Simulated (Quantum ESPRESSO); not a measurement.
# 1T-SnO₂, 1 layer: electron bands

1T-SnO₂, 1 layer, a = 3.214 Å in the plane. These bands were computed with PBE in Quantum ESPRESSO. Dots are the computed points. Zero is the top of the valence band.

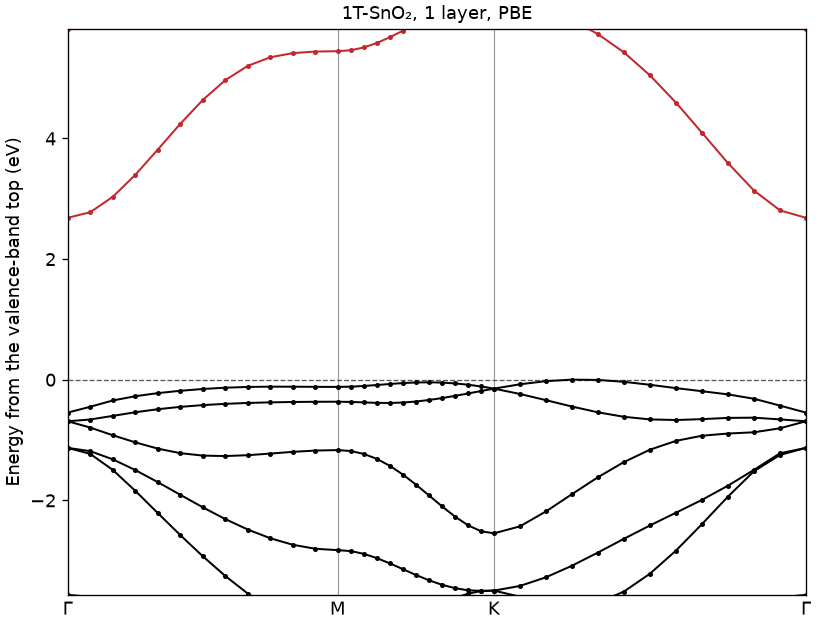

**Where on the path does the valence band peak?** Between K and Γ (about 25 % of the way from K).

**Where is the bottom of the conduction band?** At Γ.

**Is the gap on this path direct, and how large is it?** Indirect, 2.68 eV; the smallest vertical gap is 3.22 eV.

PBE as a rule gives too small a gap, so the measured one is probably larger. Spin–orbit coupling is left out.

Wall times in the study that this comes from, which may hold more runs than are used here (Quantum ESPRESSO's pw.x, PBE, SnO2, 3 atoms, cutoff 40 Ry), all on 4 MPI ranks of Intel Xeon Platinum 8488C (Sapphire Rapids), shared host:

| run | k-mesh | wall time |
| --- | --- | --- |
| SCF | 12×12×1 | 7.8 s |
| bands at fixed density | – | 8.4 s |

Each time is that of one step. Some steps read the files of earlier runs, which need not all be listed here.

[This study's Quantum ESPRESSO runs used version 7.5.]
